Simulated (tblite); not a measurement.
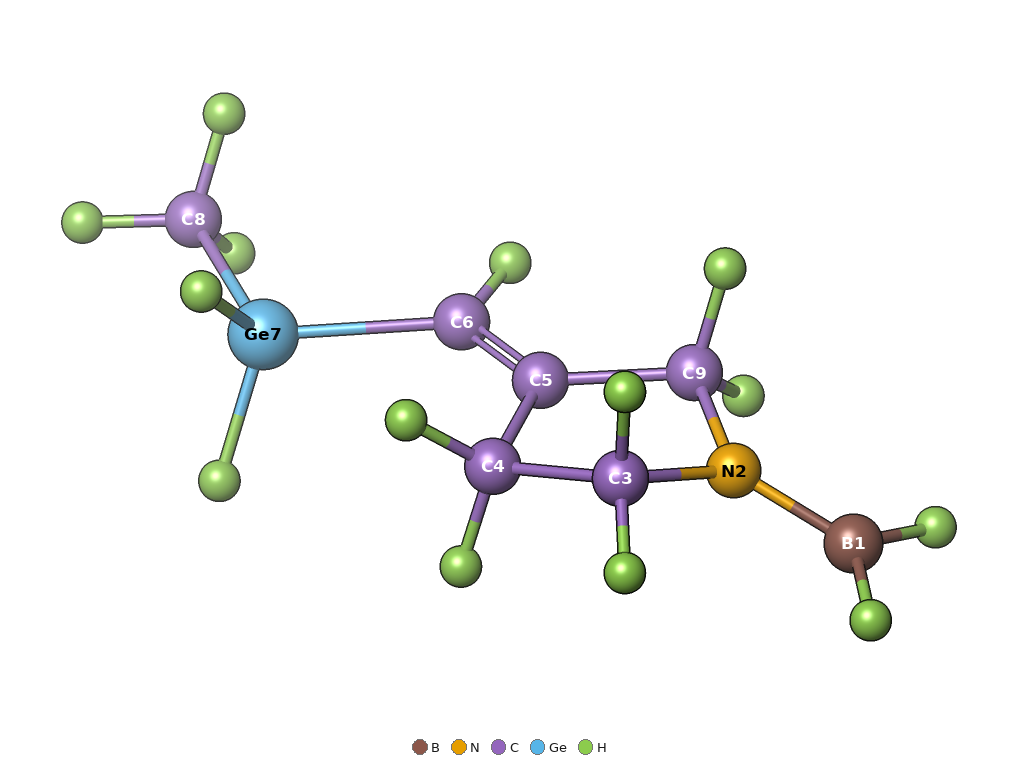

Depth is shown by fading: the farther an atom, the more it takes the colour of the background. The computed structure is the end point of a GFN2-xTB optimisation. A GFN2-xTB frequency run at this geometry shows a minimum.

What is the conformation of the ring N2–C3–C4–C5–C9?

Answer. It is a twist (half-chair). The Cremer–Pople amplitude Q is 0.34 Å.

Give the torsion angles round the ring, beginning with the bond from its second to its third atom.

Answer. −30°, 12°, 10°, −29°, 37°.

Cost: the GFN2-xTB harmonic vibrations run behind this (23 atoms in its input) needed 1.2 s of wall time on one thread of Arm Neoverse V1, with a peak memory of 0.17 GiB. The host was shared with other jobs, which can slow a run.
